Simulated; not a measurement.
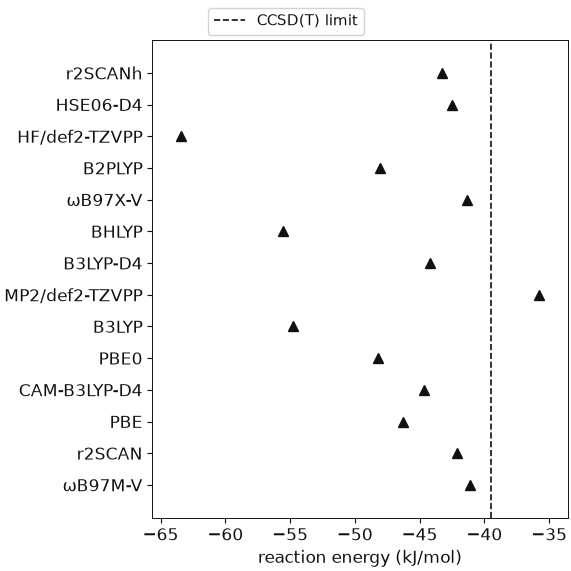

Electronic reaction energy of C₄H₈O (CCC1CO1) + H₂ ([H][H]) → C₂H₄O (C1CO1) + C₂H₆ (CC) (SMILES in brackets) at several levels (functionals in def2-TZVPP unless a basis is named), isolated molecules at PBE0-D4 triple-zeta geometries, minima by their frequencies, no zero-point or thermal terms. The line is frozen-core CCSD(T) at the basis limit (MP2 extrapolated from triple and quadruple zeta, plus CCSD(T) less MP2 in a smaller set). B2PLYP holds a correlation term that converges slowly with the basis, so part of the distance to the limit is basis error. No dispersion term is added to r2SCANh, B2PLYP, BHLYP, B3LYP, PBE0, PBE and r2SCAN. The distance of MP2/def2-TZVPP to the limit includes basis error.

Question: Which level comes closest to the line (CCSD(T) limit), and which misses most?

Answer: Closest ωB97M-V (−41.1 kJ/mol), against −39.5 kJ/mol; farthest HF/def2-TZVPP (−63.4 kJ/mol).

Question: What do zero-point energy and temperature add?

Answer: Zero-point change 20.7 kJ/mol; at 298.15 K and 1 bar the CCSD(T) limit plus thermal terms gives an enthalpy of reaction of −22.4 and a free energy of −30.8 kJ/mol (harmonic PBE0-D4 modes, ideal gas).

Known limits of this run: one conformer of each flexible molecule.
